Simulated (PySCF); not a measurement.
**BaCl (doublet): density, localisation and related maps**

```yaml
atoms:
  - { symbol: Ba, position_ang: [0.0000, 0.0000, -0.5415] }
  - { symbol: Cl, position_ang: [0.0000, 0.0000, 2.1355] }
```

Level of theory: PySCF 2.14.0, PBE0/x2c-TZVPall, spin-free X2C-1e, Gaussian nucleus, at a bond length of 2.677 Å.

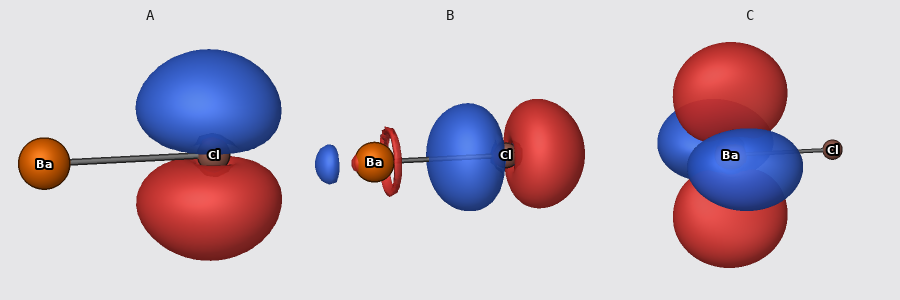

Figure 1. Three frontier β-spin orbitals, each drawn at the value that holds 80 % of its norm (red and blue are the two phases), in no order; of a degenerate pair one member is drawn.

Question: Label each orbital by symmetry, say whether it is occupied, and order them by energy.

Answer: Orbital B: σ, occupied in this spin, −8.09 eV; mainly on Cl (90 %).
Orbital A: π, occupied in this spin, −7.85 eV; mainly on Cl (95 %).
Orbital C: δ, empty in this spin, −0.72 eV; almost wholly on Ba.

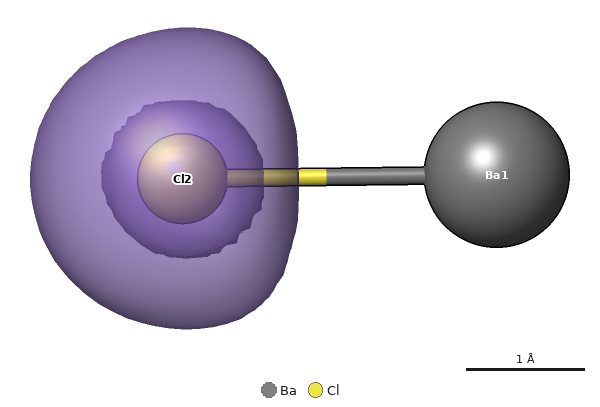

Figure 2. Isosurface of the electron localisation function at 0.75 (purple), seen from one side. Core shells and regions of very low density are left out.

Question: What do the ELF domains correspond to?

Answer: The ELF exceeds this value in one region wrapped around Cl (its valence shell). Along the contacts the grid gives the following. Ba–Cl (2.68 Å): the ELF peaks at about 0.85 in the valence shell of Cl, 0.8 Å from its nucleus, and drops to about 0.25 between the two atoms (an ionic contact with no shared pair).

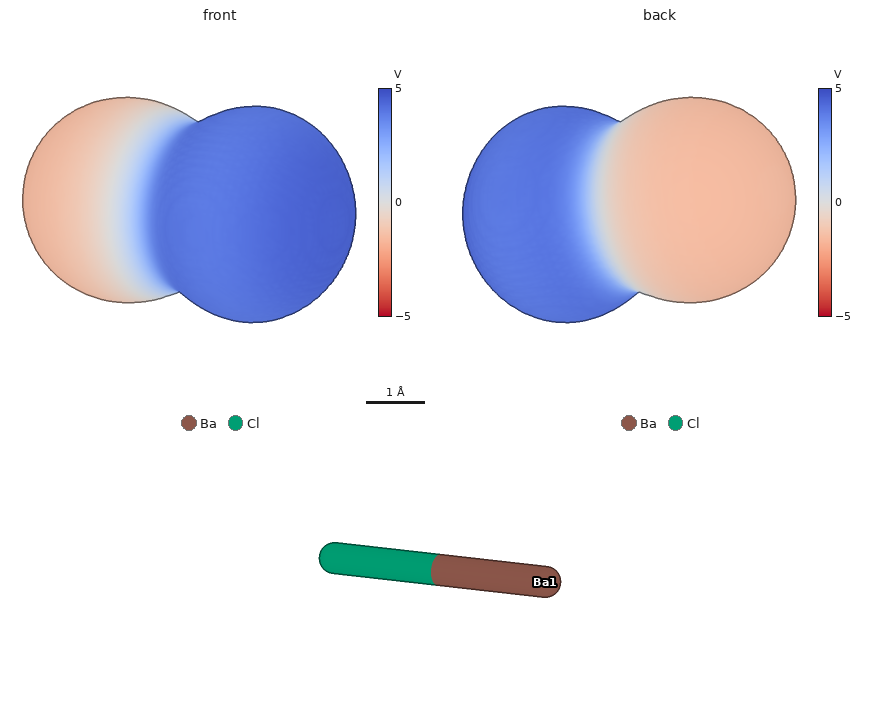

Figure 3. The molecular electrostatic potential painted on the density surface at 0.004 e/bohr³, seen from the front and from behind; red is negative and blue positive. The bare structure is drawn below in the same view.

Question: Describe the electrostatic potential map.

Answer: The most negative region (about −1.5 V) lies over Cl2, the most positive (about +4.5 V) over Ba1.
